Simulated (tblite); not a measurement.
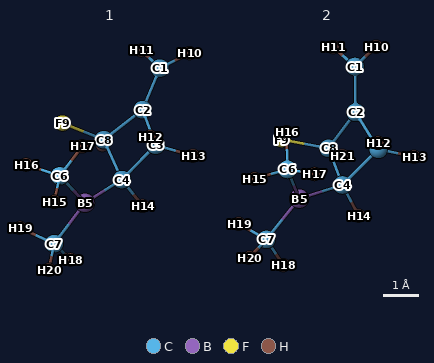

Two geometries of C$_{7}$H$_{12}$BF, drawn at one scale. One is the start of a relaxation, the other its converged end. A ball-and-stick model, seen from a free direction.

Level of theory: GFN2-xTB geometry optimisation, gas phase in tblite 0.8.0. 

### Which one is relaxed?

Structure 2 is the relaxed one. Over 119 geometry steps the energy falls by 72.8 kJ/mol. The atom that moves furthest after the best rigid fit is H16 (1.56 Å). By element the largest moves are H 1.56 Å, F 1.07 Å, C 0.75 Å, B 0.17 Å. Some distances before and after: C4–C8 1.507 → 1.555 Å, C2–C8 1.473 → 1.503 Å, C3–C4 1.521 → 1.550 Å, C3–H13 1.117 → 1.090 Å. Bond angles that change, for instance: C6–B5–C7 113.5° → 121.0°, B5–C6–H15 106.4° → 113.7°, F9–C8–H21 112.5° → 105.7°. Among other motions, torsion angles change about C2–C8 by about 30°, C4–C8 by about 25°, C2–C3 by about 25°.

Cost: the GFN2-xTB geometry optimisation behind this (21 atoms in its input) took 1.5 s of wall time on one thread of Arm Neoverse N1, with a peak memory of 0.18 GiB. The host was shared with other jobs.
